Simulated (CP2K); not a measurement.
**One shape, several levels: C2H4F2OSi (SMILES FC1CO[SiH]1F)**

Wanted: a comparison of 3 runs (PM3, GFN2-xTB, GFN1-xTB) of C2H4F2OSi. 

Program for the calculation: CP2K 2026.2.

1 further run of the same task is left out (set aside as unsound or not needed).

## Step 1: The structure to begin with

The species is C2H4F2OSi (10 atoms), meant as a singlet with charge 0. SMILES: `FC1CO[SiH]1F`. The coordinates come from a GFN2-xTB relaxation.

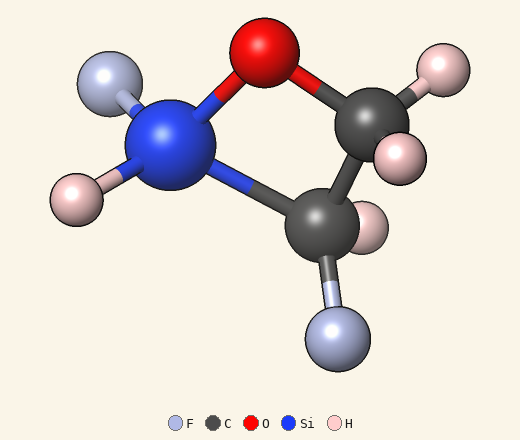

The structure, seen from a chosen angle (fluorine light blue, carbon dark grey, oxygen red, silicon blue, hydrogen pink).

## Step 2: The energy at PM3 (run 1)

Contents of qs.inp:

```
&GLOBAL
    PROJECT qs
    RUN_TYPE ENERGY
    PRINT_LEVEL MEDIUM
&END GLOBAL
&FORCE_EVAL
    METHOD QUICKSTEP
    &DFT
        CHARGE 0
        MULTIPLICITY 1
        &QS
            METHOD PM3
            EPS_DEFAULT 1.0E-10
            &SE
                &COULOMB
                    CUTOFF [angstrom] 50
                    RC_RANGE [angstrom] 0
                &END COULOMB
                &EXCHANGE
                    CUTOFF [angstrom] 50
                    RC_RANGE [angstrom] 0
                &END EXCHANGE
            &END SE
        &END QS
        &POISSON
            PERIODIC NONE
            POISSON_SOLVER ANALYTIC
        &END POISSON
        &SCF
            SCF_GUESS CORE
            EPS_SCF 1.0E-06
            MAX_SCF 80
            ADDED_MOS 4
            &DIAGONALIZATION
                ALGORITHM STANDARD
            &END DIAGONALIZATION
            &MIXING
                METHOD DIRECT_P_MIXING
                ALPHA 0.1
            &END MIXING
        &END SCF
        &PRINT
            &MOMENTS
                PERIODIC F
                REFERENCE COM
                MAX_MOMENT 1
            &END MOMENTS
            &MO ON
                ENERGIES T
                OCCUPATION_NUMBERS T
                NDIGITS 6
                &EACH
                    QS_SCF 0
                &END EACH
                ADD_LAST NUMERIC
            &END MO
            &HIRSHFELD OFF
            &END HIRSHFELD
        &END PRINT
    &END DFT
    &SUBSYS
        &CELL
            ABC [angstrom] 18.5 19.4 19.2
            PERIODIC NONE
        &END CELL
        &COORD
            SCALED T
            F    0.56556486   0.52684356   0.58216693
            C    0.50460703   0.51555644   0.54256432
            C    0.50325081   0.44404665   0.50876849
            O    0.49498216   0.46405077   0.43705964
            Si   0.50410108   0.54756727   0.44781484
            F    0.43338919   0.58875902   0.42338151
            H    0.45846108   0.52614510   0.57631953
            H    0.45811405   0.41124098   0.52381432
            H    0.55419514   0.41664923   0.51554557
            H    0.56661081   0.58033943   0.41783307
        &END COORD
    &END SUBSYS
&END FORCE_EVAL
```

Run with:

```bash
$ OMP_NUM_THREADS=1 cp2k.psmp -i qs.inp -o qs.out
```

What it wrote:

```text
CP2K| version string:                                       CP2K version 2026.2
[...]
 GLOBAL| Method name                                                        CP2K
[...]
 GLOBAL| Run type                                                         ENERGY
[...]
                             - Atoms:                                         10
[...]
                             - Spherical basis functions:                     28
[...]
 Number of electrons:                                                         36
[...]
     1 P_Mix/Diag. 0.10E+00    0.0     1.99153712       -53.5842633177 -5.36E+01
[...]
    44 DIIS/Diag.  0.11E-06    0.0     0.00000034       -56.8753377760 -3.31E-12
  *** SCF run converged in    44 steps ***
  Core-core repulsion energy [eV]:                           2882.73774585108004
  Core Hamiltonian energy [eV]:                             -2593.28252739862910
  Two-electron integral energy [eV]:                        -3674.22373329077345
  Electronic energy [eV]:                                   -4430.39439404401583
  Total energy [eV]:                                        -1547.65664819293602
  Atomic reference energy [eV]:                              1539.69753748720268
  Heat of formation [kcal/mol]:                              -183.54146767089833
[...]
 SE_DIPOLE| Moment [Debye]         -0.02500086      -0.38091393      -0.17689077
 SE_DIPOLE| Derivative [a.u.]       0.00000000       0.00000000       0.00000000
 ENERGY| Total FORCE_EVAL ( QS ) energy [hartree]            -56.875337775959693
[...]
```

Wall time 0.52 s (1 thread of Arm Neoverse N1, shared host); peak memory 0.14 GiB.

## Step 3: A single-point energy at GFN2-xTB (run 2)

Contents of run.inp:

```
&GLOBAL
  PROJECT run
  RUN_TYPE ENERGY
  PRINT_LEVEL MEDIUM
&END GLOBAL
&FORCE_EVAL
  METHOD Quickstep
  &DFT
    CHARGE 0
    MULTIPLICITY 1
    &QS
      METHOD XTB
      EPS_DEFAULT 1.0E-10
      &XTB
        GFN_TYPE TBLITE
        &TBLITE
          METHOD GFN2
        &END TBLITE
        CHECK_ATOMIC_CHARGES F
      &END XTB
    &END QS
    &POISSON
      PERIODIC NONE
      POISSON_SOLVER ANALYTIC
    &END POISSON
    &SCF
      SCF_GUESS ATOMIC
      EPS_SCF 1.0E-07
      MAX_SCF 51
      ADDED_MOS 2
      &DIAGONALIZATION
        ALGORITHM STANDARD
      &END DIAGONALIZATION
      &MIXING
        METHOD DIRECT_P_MIXING
        ALPHA 0.05
      &END MIXING
      &SMEAR ON
        METHOD FERMI_DIRAC
        ELECTRONIC_TEMPERATURE [K] 300
      &END SMEAR
    &END SCF
    &PRINT
      &MOMENTS
        PERIODIC F
        REFERENCE COM
        MAX_MOMENT 1
      &END MOMENTS
      &MO ON
        ENERGIES T
        OCCUPATION_NUMBERS T
        NDIGITS 6
        &EACH
          QS_SCF 0
        &END EACH
        ADD_LAST NUMERIC
      &END MO
      &HIRSHFELD OFF
      &END HIRSHFELD
    &END PRINT
  &END DFT
  &SUBSYS
    &CELL
      ABC [angstrom] 12.5 13.4 13.2
      PERIODIC NONE
    &END CELL
    &COORD
      SCALED T
      F    0.59703600   0.53886306   0.61951553
      C    0.50681840   0.52252201   0.56191174
      C    0.50481120   0.41899291   0.51275417
      O    0.49257360   0.44795410   0.40845038
      Si   0.50606960   0.56886604   0.42409432
      F    0.40141600   0.62850187   0.38855492
      H    0.43852240   0.53785187   0.61101023
      H    0.43800880   0.37149813   0.53463902
      H    0.58020880   0.37932799   0.52261174
      H    0.59858400   0.61631231   0.38048447
    &END COORD
  &END SUBSYS
&END FORCE_EVAL
```

Run with:

```bash
$ OMP_NUM_THREADS=1 cp2k.psmp run.inp > run.out
```

What it wrote:

```text
CP2K| version string:                                       CP2K version 2026.2
[...]
 GLOBAL| Method name                                                        CP2K
[...]
 GLOBAL| Run type                                                         ENERGY
[...]
                             - Atoms:                                         10
[...]
                             - Spherical basis functions:                     33
[...]
 Number of electrons:                                                         36
[...]
  *** SCF run converged in    20 steps ***
[...]
  Fermi energy:                                                -0.26050942805924
[...]
 TB_DIPOLE| Moment [Debye]          0.15338261       0.30713024      -0.52952718
 TB_DIPOLE| Derivative [a.u.]       0.00000000       0.00000000       0.00000000
[...]
 ENERGY| Total FORCE_EVAL ( QS ) energy [hartree]            -21.657257807219214
[...]
```

It took 0.5 s on 1 thread of Arm Neoverse N1, shared host; peak memory 0.14 GiB.

## Step 4: The energy at GFN1-xTB (run 3)

Contents of mol.inp:

```
&GLOBAL
  PROJECT_NAME mol
  RUN_TYPE ENERGY
  PRINT_LEVEL MEDIUM
&END

&FORCE_EVAL
  METHOD QUICKSTEP
  &DFT
    ! Quickstep
    &QS
      METHOD XTB
      EPS_DEFAULT 1.0E-10
      &XTB
        GFN_TYPE TBLITE
        &TBLITE
          METHOD GFN1
        &END
        CHECK_ATOMIC_CHARGES F
      &END
    &END
    &POISSON
      PERIODIC NONE
      POISSON_SOLVER ANALYTIC
    &END
    ! self-consistent field
    &SCF
      SCF_GUESS MOPAC
      EPS_SCF 1.0E-07
      MAX_SCF 72
      ADDED_MOS 8
      LEVEL_SHIFT 0.1
      &DIAGONALIZATION
        ALGORITHM STANDARD
      &END
      &MIXING
        METHOD DIRECT_P_MIXING
        ALPHA 0.05
      &END
      &SMEAR ON
        METHOD FERMI_DIRAC
        ELECTRONIC_TEMPERATURE [K] 300
      &END
    &END
    &PRINT
      &MOMENTS
        PERIODIC F
        REFERENCE COM
        MAX_MOMENT 1
      &END
      &MO ON
        ENERGIES T
        OCCUPATION_NUMBERS T
        NDIGITS 6
        &EACH
          QS_SCF 0
        &END
        ADD_LAST NUMERIC
      &END
      &HIRSHFELD OFF
      &END
    &END
  &END
  ! structure
  &SUBSYS
    &CELL
      ABC 12.5 13.4 13.2
      PERIODIC NONE
    &END
    &COORD
      SCALED T
      F    0.59703600   0.53886306   0.61951553
      C    0.50681840   0.52252201   0.56191174
      C    0.50481120   0.41899291   0.51275417
      O    0.49257360   0.44795410   0.40845038
      Si   0.50606960   0.56886604   0.42409432
      F    0.40141600   0.62850187   0.38855492
      H    0.43852240   0.53785187   0.61101023
      H    0.43800880   0.37149813   0.53463902
      H    0.58020880   0.37932799   0.52261174
      H    0.59858400   0.61631231   0.38048447
    &END
  &END
&END
```

Run with:

```bash
$ OMP_NUM_THREADS=1 cp2k.psmp -i mol.inp -o mol.out
```

What it wrote:

```text
CP2K| version string:                                       CP2K version 2026.2
[...]
 GLOBAL| Method name                                                        CP2K
[...]
 GLOBAL| Run type                                                         ENERGY
[...]
                             - Atoms:                                         10
[...]
                             - Spherical basis functions:                     37
[...]
 Number of electrons:                                                         36
[...]
  *** SCF run converged in    22 steps ***
[...]
  Fermi energy:                                                -0.22812269212257
[...]
 TB_DIPOLE| Moment [Debye]          0.00656596      -0.07045089       0.23046576
 TB_DIPOLE| Derivative [a.u.]       0.00000000       0.00000000       0.00000000
[...]
 ENERGY| Total FORCE_EVAL ( QS ) energy [hartree]            -23.336182500338914
[...]
```

It took 0.5 s on 1 thread of Arm Neoverse N1, shared host; peak memory 0.14 GiB.

## Step 5: All runs side by side

| run | level | SCF convergence threshold | iteration cap | energy (Eh) | dipole moment (D) | HOMO energy (eV) | LUMO energy (eV) | wall time |
| --- | --- | --- | --- | --- | --- | --- | --- | --- |
| 1 | PM3 | 1e-06 | 80 | -56.875338 | 0.42 | -10.13 | -0.04 | 0.52 s |
| 2 | GFN2-xTB | 1e-07 | 51 | -21.657258 | 0.63 | -11.42 | -6.21 | 0.5 s |
| 3 | GFN1-xTB | 1e-07 | 72 | -23.336183 | 0.24 | -11.70 | -5.33 | 0.5 s |

## Step 6: Outcome

| quantity | value |
| --- | --- |
| run 3: total energy | -23.33618 Eh |
| run 3: dipole moment (from atomic charges alone) | 0.24 D |
| run 3: HOMO energy | -11.70 eV |
| run 3: LUMO energy | -5.33 eV |
| run 3: HOMO–LUMO gap | 6.37 eV |

What this shows: The dipole moment (its size) runs from 0.24 D (GFN1-xTB) to 0.63 D (GFN2-xTB). The two dipoles point in opposite directions. Some of these are taken from atomic charges alone. The HOMO–LUMO gap runs from 5.21 eV (GFN2-xTB) to 10.09 eV (PM3). Force-field and semi-empirical energies have zeros of their own, so their totals don't compare. All runs together took 1.5 s, the longest 0.52 s.
